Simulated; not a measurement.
# MoS2: the cost of one run

Computed with an electronic-structure code (DFT LDA+U (U = 5 eV, J = 0.5 eV on Mo d), plane waves, PAW, unless a step's input says otherwise).

1 further run of the same task is left out (it didn't finish). Runs told in other sessions of the task aren't counted.

## (1) The starting structure

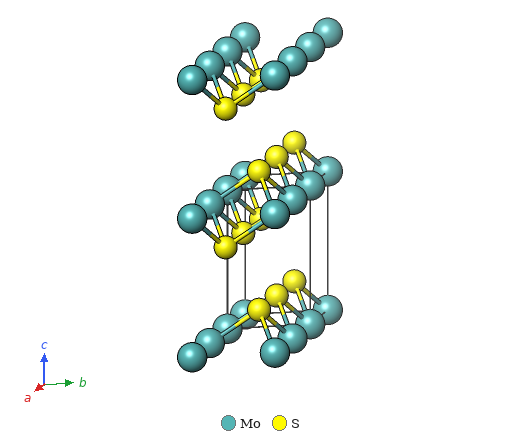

Start, viewed slightly off an axis; molybdenum teal, sulfur yellow. 3×1×2 cells are drawn. Atoms on the faces are drawn again on the opposite ones.

Structure file:

```
CELL_PARAMETERS angstrom
3.56395 0.00000 0.00000
-1.78197 3.08647 0.00000
0.00000 0.00000 5.74939
ATOMIC_POSITIONS crystal
Mo 0.00000 0.00000 0.00000
S 0.33333 0.66667 0.25200
S 0.66667 0.33333 0.74800
```

An earlier series on this cell reached its lowest free state from «ferromagnetic start, free, natural orbitals of the symmetric run filled by rank», perhaps among other starts.

## (2) Spin-orbit coupling, direction held

Input file input.yaml:

```yaml
crystal:
  lattice:
    - [3.56394676, 0.0, 0.0]
    - [-1.78197338, 3.08646843, 0.0]
    - [0.0, 0.0, 5.74938582]
  atoms:
    - { symbol: Mo, position: [0.0, 0.0, 0.0], spin: 2.0, spin_axis: [0.0, 0.0, 1.0] }
    - { symbol: S, position: [0.3333333333, 0.6666666667, 0.252] }
    - { symbol: S, position: [0.6666666667, 0.3333333333, 0.748] }
basis:
  ecutwfc: 420
  ecutrho_ratio: 4
kpoints:
  mp_grid: { grid: [6, 6, 4] }
hamiltonian:
  xc: lda
  hubbard:
    sites:
      - { site: 0, l: d, u: 5.0, j: 0.5, starting_ns: [{ occupation_matrix: s0 }] }
    occupation_matrices:
      s0:
        spinor_matrix:
          - [[0.02, 0.0], [0.0, 0.0], [0.0, 0.0], [0.0, 0.0], [0.0, 0.0], [0.0, 0.0], [0.0, 0.0], [0.0, 0.0], [0.0, 0.0], [0.0, 0.0]]
          - [[0.0, 0.0], [0.30431, 0.0], [0.0, 0.0], [0.0, 0.0], [-0.43504, 0.0], [0.0, 0.0], [0.0, 0.0], [0.0, 0.0], [0.0, 0.0], [0.0, 0.0]]
          - [[0.0, 0.0], [0.0, 0.0], [0.30431, 0.0], [-0.43504, 0.0], [0.0, 0.0], [0.0, 0.0], [0.0, 0.0], [0.0, 0.0], [0.0, 0.0], [0.0, 0.0]]
          - [[0.0, 0.0], [0.0, 0.0], [-0.43504, 0.0], [0.68569, 0.0], [0.0, 0.0], [0.0, 0.0], [0.0, 0.0], [0.0, 0.0], [0.0, 0.0], [0.0, 0.0]]
          - [[0.0, 0.0], [-0.43504, 0.0], [0.0, 0.0], [0.0, 0.0], [0.68569, 0.0], [0.0, 0.0], [0.0, 0.0], [0.0, 0.0], [0.0, 0.0], [0.0, 0.0]]
          - [[0.0, 0.0], [0.0, 0.0], [0.0, 0.0], [0.0, 0.0], [0.0, 0.0], [0.02, 0.0], [0.0, 0.0], [0.0, 0.0], [0.0, 0.0], [0.0, 0.0]]
          - [[0.0, 0.0], [0.0, 0.0], [0.0, 0.0], [0.0, 0.0], [0.0, 0.0], [0.0, 0.0], [0.02, 0.0], [0.0, 0.0], [0.0, 0.0], [0.0, 0.0]]
          - [[0.0, 0.0], [0.0, 0.0], [0.0, 0.0], [0.0, 0.0], [0.0, 0.0], [0.0, 0.0], [0.0, 0.0], [0.02, 0.0], [0.0, 0.0], [0.0, 0.0]]
          - [[0.0, 0.0], [0.0, 0.0], [0.0, 0.0], [0.0, 0.0], [0.0, 0.0], [0.0, 0.0], [0.0, 0.0], [0.0, 0.0], [0.02, 0.0], [0.0, 0.0]]
          - [[0.0, 0.0], [0.0, 0.0], [0.0, 0.0], [0.0, 0.0], [0.0, 0.0], [0.0, 0.0], [0.0, 0.0], [0.0, 0.0], [0.0, 0.0], [0.02, 0.0]]
    ns_hold: { iters: 8 }
scf:
  occupations: { method: gaussian, width: 0.05 }
  lower_state_search: "off"
  max_iter: 150
output:
  forces: true
  stress: true
  eigenvalues: true
  populations: true
  hubbard: { sites: [{ site: 0, l: d }] }
magnetization:
  noncollinear: true
  spin_orbit: true
  spin_locking: { lock_directions: true }
```

The typed matrices are held for 8 cycles. The lock stays on to the end, so the result is a constrained state unless its moments die out. This run includes spin–orbit coupling.

The run is started by

```bash
> dft run input.yaml --threads 2 --pin off --max-ram 3072MiB --backend cpu --events-out ev --progress --plain --runs-dir out
```

Q: Estimate wall time and peak memory on 2 threads of Intel Xeon Platinum 8375C at 2.90GHz (Ice Lake), shared host.

About 31 s, with a peak of 0.6 GiB.
